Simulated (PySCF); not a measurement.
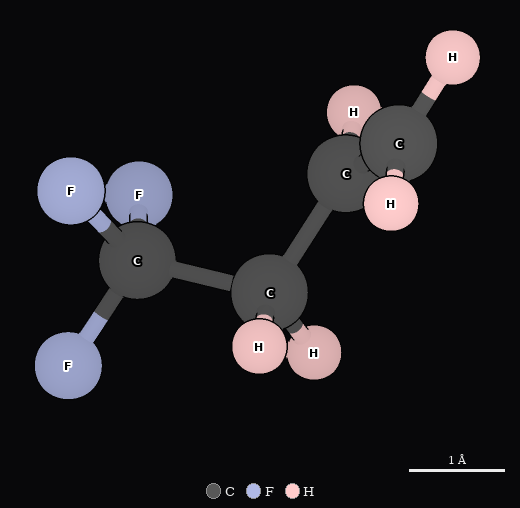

Starting structure of C4H5F3. Style: ball-and-stick. Shown from a free direction.

The start comes from GFN2-xTB.

These are results of PBE0-D3(BJ)/def2-SVP geometry optimisation, gas phase (PySCF 2.14.0, density-fitted response routines), not measurements.

```xyz
12

C    -1.9849    0.2182    0.2367
C    -0.7774   -0.1854    0.5784
C     0.2928   -0.5468   -0.4098
C     1.5403    0.2855   -0.1784
F     2.5245   -0.0423   -1.0329
F     2.0438    0.1306    1.0550
F     1.3204    1.5978   -0.3394
H    -2.7260    0.4686    0.9750
H    -2.2850    0.3103   -0.7940
H    -0.4902   -0.2708    1.6173
H     0.5829   -1.5952   -0.2999
H    -0.0401   -0.3711   -1.4340
```

Question: Where does the relaxation end?

Answer: The energy falls by 0.96 kcal/mol in 6 geometry steps. The atom that moves furthest after the best rigid fit is H10 (0.072 Å). Largest moves by element: H 0.072 Å, F 0.058 Å, C 0.046 Å. Near-neighbour distances that change, for instance: C1–H8 1.076 → 1.093 Å, C2–H10 1.081 → 1.096 Å, C1–C2 1.318 → 1.332 Å, C3–H11 1.093 → 1.103 Å. Among the angles between lasting bonds that change: C2–C3–C4 110.7° → 113.0°. Cost: 35 s on 1 thread of Arm Neoverse V2, on a shared host.

Step by step:

```tsv
step	E − E(0), kcal/mol
0	0.00
1	-0.66
2	-0.88
3	-0.92
4	-0.93
5	-0.95
6	-0.96
```

Final geometry:

```xyz
12

C    -2.0163    0.1925    0.2348
C    -0.7768   -0.1529    0.5780
C     0.3014   -0.5033   -0.3974
C     1.5726    0.2820   -0.1806
F     2.5162   -0.0812   -1.0536
F     2.0675    0.0847    1.0479
F     1.3765    1.5944   -0.3241
H    -2.7717    0.4247    0.9895
H    -2.3237    0.2560   -0.8140
H    -0.4990   -0.2025    1.6371
H     0.5781   -1.5675   -0.3104
H    -0.0237   -0.3275   -1.4334
```

The end point in the same view:

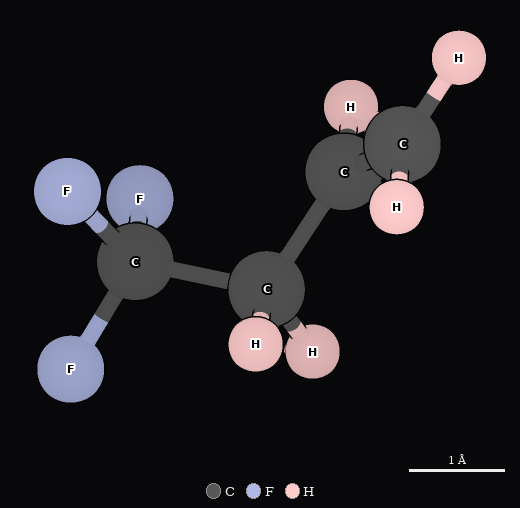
